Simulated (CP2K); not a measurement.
**BHO2 (SMILES O=BO) at GFN2-xTB**

What is the vertical ionisation energy of BHO2 at GFN2-xTB? 

The results are computed with CP2K 2026.2.

2 further runs of the same task are left out: 2 set aside as unsound or not needed.

## 1. Starting point

BHO2 has 4 atoms, charge 0, and is taken as a singlet. As SMILES, `O=BO`. Geometry: relaxed at PBE0-D4/def2-TZVP.

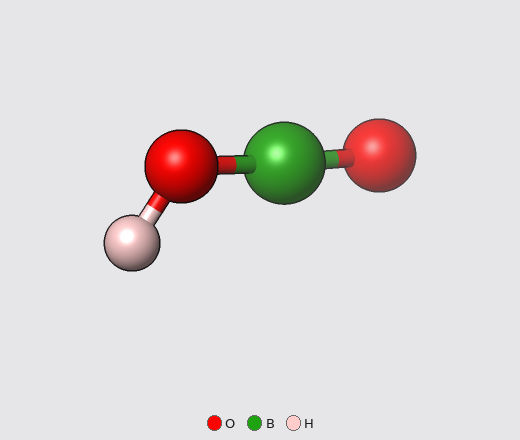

The structure, seen from a chosen angle (oxygen red, boron green, hydrogen pink).

## 2. The energy at GFN2-xTB

mol.inp reads:

```
&GLOBAL
   PROJECT mol
   RUN_TYPE ENERGY
   PRINT_LEVEL MEDIUM
&END
&FORCE_EVAL
   METHOD QS
   &DFT
      CHARGE 0
      MULTIPLICITY 1
      # Quickstep
      &QS
         METHOD XTB
         EPS_DEFAULT 1.0E-10
         &XTB
            GFN_TYPE TBLITE
            &TBLITE
               METHOD GFN2
            &END
            CHECK_ATOMIC_CHARGES F
         &END
      &END
      &POISSON
         PERIODIC NONE
         POISSON_SOLVER ANALYTIC
      &END
      &SCF
         SCF_GUESS ATOMIC
         EPS_SCF 1.0E-06
         MAX_SCF 150
         ADDED_MOS 8
         &DIAGONALIZATION
            ALGORITHM STANDARD
         &END
         &MIXING
            METHOD DIRECT_P_MIXING
            ALPHA 0.4
         &END
         &SMEAR ON
            METHOD FERMI_DIRAC
            ELECTRONIC_TEMPERATURE [K] 300
         &END
      &END
      # extra output
      &PRINT
         &MOMENTS
            PERIODIC F
            REFERENCE COM
            MAX_MOMENT 1
         &END
         &MO ON
            ENERGIES T
            OCCUPATION_NUMBERS T
            NDIGITS 6
            &EACH
               QS_SCF 0
            &END
            ADD_LAST NUMERIC
         &END
         &HIRSHFELD OFF
         &END
      &END
   &END
   &SUBSYS
      # box in angstrom
      &CELL
         ABC [angstrom] 14.7 12.9 13.2
         PERIODIC NONE
      &END
      &COORD
         UNIT bohr
         O     -2.9387131     0.9892716     0.8097476
         B     -0.8010549     0.2494438     0.4697859
         O      1.5433393    -0.5706973     0.2052243
         H      2.1964287    -0.6680182    -1.4847578
      &END
      &TOPOLOGY
         &CENTER_COORDINATES
         &END
      &END
   &END
&END
```

Command:

```bash
$ OMP_NUM_THREADS=1 cp2k.psmp -i mol.inp > mol.out 2>&1
```

The log of the run:

```text
CP2K| version string:                                       CP2K version 2026.2
[...]
 GLOBAL| Method name                                                        CP2K
[...]
 GLOBAL| Run type                                                         ENERGY
[...]
                             - Atoms:                                          4
[...]
                             - Spherical basis functions:                     13
[...]
 Number of electrons:                                                         16
[...]
  *** SCF run converged in    15 steps ***
[...]
  Fermi energy:                                                -0.18930539353314
[...]
 TB_DIPOLE| Moment [Debye]          2.25421944      -0.66820789      -1.73829313
 TB_DIPOLE| Derivative [a.u.]       0.00000000       0.00000000       0.00000000
[...]
 ENERGY| Total FORCE_EVAL ( QS ) energy [hartree]             -9.962159862248917
[...]
```

Run time: 0.26 s. Hardware: 1 thread of Arm Neoverse V1, shared host.

## 3. The doublet cation

molecule.inp reads:

```
&GLOBAL
  PROJECT_NAME molecule
  RUN_TYPE ENERGY
  PRINT_LEVEL MEDIUM
&END

&FORCE_EVAL
  METHOD Quickstep
  &DFT
    CHARGE 1
    MULTIPLICITY 2
    LSD T
    &QS
      METHOD XTB
      EPS_DEFAULT 1.0E-10
      &XTB
        GFN_TYPE TBLITE
        &TBLITE
          METHOD GFN2
        &END
        CHECK_ATOMIC_CHARGES F
      &END
    &END
    ! no periodic images
    &POISSON
      PERIODIC NONE
      POISSON_SOLVER ANALYTIC
    &END
    &SCF
      SCF_GUESS ATOMIC
      EPS_SCF 1.0E-06
      MAX_SCF 150
      ADDED_MOS 8
      &DIAGONALIZATION
        ALGORITHM STANDARD
      &END
      &MIXING
        METHOD DIRECT_P_MIXING
        ALPHA 0.4
      &END
      &SMEAR ON
        METHOD FERMI_DIRAC
        ELECTRONIC_TEMPERATURE [K] 300
      &END
    &END
    ! extra output
    &PRINT
      &MOMENTS
        PERIODIC F
        REFERENCE COM
        MAX_MOMENT 1
      &END
      &MO ON
        ENERGIES T
        OCCUPATION_NUMBERS T
        NDIGITS 6
        &EACH
          QS_SCF 0
        &END
        ADD_LAST NUMERIC
      &END
      &HIRSHFELD OFF
      &END
    &END
  &END
  &SUBSYS
    &CELL
      ABC 14.7 12.9 13.2
      PERIODIC NONE
    &END
    &COORD
      UNIT bohr
      O     -2.9387131     0.9892716     0.8097476
      B     -0.8010549     0.2494438     0.4697859
      O      1.5433393    -0.5706973     0.2052243
      H      2.1964287    -0.6680182    -1.4847578
    &END
    &TOPOLOGY
      &CENTER_COORDINATES
      &END
    &END
  &END
&END
```

Command:

```bash
$ OMP_NUM_THREADS=1 cp2k.psmp -i molecule.inp -o molecule.out
```

The log of the run:

```text
CP2K| version string:                                       CP2K version 2026.2
[...]
 GLOBAL| Method name                                                        CP2K
[...]
 GLOBAL| Run type                                                         ENERGY
[...]
 *** WARNING in qs_environment.F:2191 :: More ADDED_MOs requested for beta ***
 *** spin than available.                                                  ***
[...]
                             - Atoms:                                          4
[...]
                             - Spherical basis functions:                     13
[...]
 Number of electrons:                                                          8
[...]
  *** SCF run converged in    20 steps ***
[...]
  Fermi energy:                                                -0.81101512017773
[...]
 TB_DIPOLE| Moment [Debye]          2.42554251      -0.69457427      -2.17124638
 TB_DIPOLE| Derivative [a.u.]       0.00000000       0.00000000       0.00000000
[...]
 ENERGY| Total FORCE_EVAL ( QS ) energy [hartree]             -9.324973003594055
[...]
```

It took 0.28 s on 1 thread of Arm Neoverse V1, shared host.

## 4. Summary of results

At GFN2-xTB:

| quantity | value |
| --- | --- |
| singlet BHO2: total energy | -9.96216 Eh |
| singlet BHO2: dipole moment (from atomic charges alone) | 2.92 D |
| singlet BHO2: HOMO energy | -12.81 eV |
| singlet BHO2: LUMO energy | -4.26 eV |
| singlet BHO2: HOMO–LUMO gap | 8.56 eV |
| doublet cation: total energy | -9.32497 Eh |
| doublet cation: HOMO energy (highest over α and β) | -22.31 eV |
| doublet cation: LUMO energy (lowest over α and β) | -21.82 eV |
| vertical ionisation energy (to the doublet cation) | 17.339 eV |

In words: The vertical ionisation energy comes to 17.34 eV (400 kcal/mol). No empirical shift is applied, and without it xTB methods put this difference several eV too high. The dipole (singlet BHO2) comes from point charges on the atoms alone, without atomic dipoles, so it is partial.
